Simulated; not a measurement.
Run report: C$_{2}$H$_{4}$OS, single-point calculation

C$_{2}$H$_{4}$OS, set up with RKS B2PLYP/x2c-TZVPPall.

The geometry comes from this level: PBE0-D4/def2-TZVP.

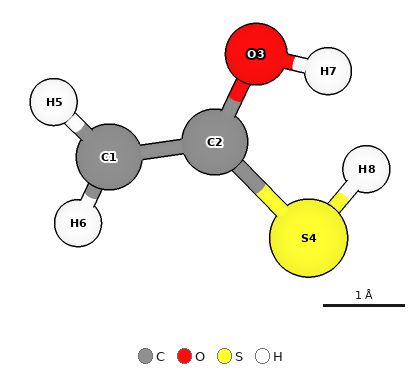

Fig. 1: The structure (ball-and-stick view, seen at a tilt; atoms are numbered from 1 in the order of the input). Bond lengths as drawn: C–C 1.33 Å, C–H 1.08 Å, C–O 1.36 Å, C–S 1.77 Å, H–O 0.96 Å and H–S 1.35 Å.

## Input file
```yaml
crystal:
  periodic: [false, false, false]
  atoms:
    - {symbol: C, position_ang: [-0.672027, 1.056104, -0.360906]}
    - {symbol: C, position_ang: [0.108292, 0.045530, 0.002755]}
    - {symbol: O, position_ang: [1.338435, -0.136197, -0.535686]}
    - {symbol: S, position_ang: [-0.378021, -1.095406, 1.261888]}
    - {symbol: H, position_ang: [-0.297693, 1.811826, -1.039833]}
    - {symbol: H, position_ang: [-1.684086, 1.126283, 0.006321]}
    - {symbol: H, position_ang: [1.868739, -0.654173, 0.078586]}
    - {symbol: H, position_ang: [-0.191340, -2.210968, 0.530977]}
basis:
  gaussian: {orbitals: x2c-TZVPPall}
hamiltonian: {xc: {name: B2PLYP}, pseudopotentials: {relativity: scalar}}
scf: {max_iter: 3}
output: {forces: true}
```

Run on 2 threads of Arm Neoverse V1, 23 GiB of memory available, shared host.

Run as:
```bash
dft run in.yaml --threads 2 --pin off --events-out ev --progress --plain --max-ram 4352MiB
```

## What the program printed
```
Error: invalid value for `basis.gaussian`: such a run doesn't read scf.max_iter; remove what it names
```

## Outcome

| quantity | value |
| --- | --- |
| outcome | refused by the program |

## What went wrong

A setting was made wrong on purpose: key. The program refused the input: “invalid value for `basis.gaussian`: such a run doesn't read scf.max_iter; remove what it names”

The run behind this (8 atoms in its input) lasted 0.05 s of wall time on 2 threads of Arm Neoverse V1. The machine was shared, and the program was a development build.
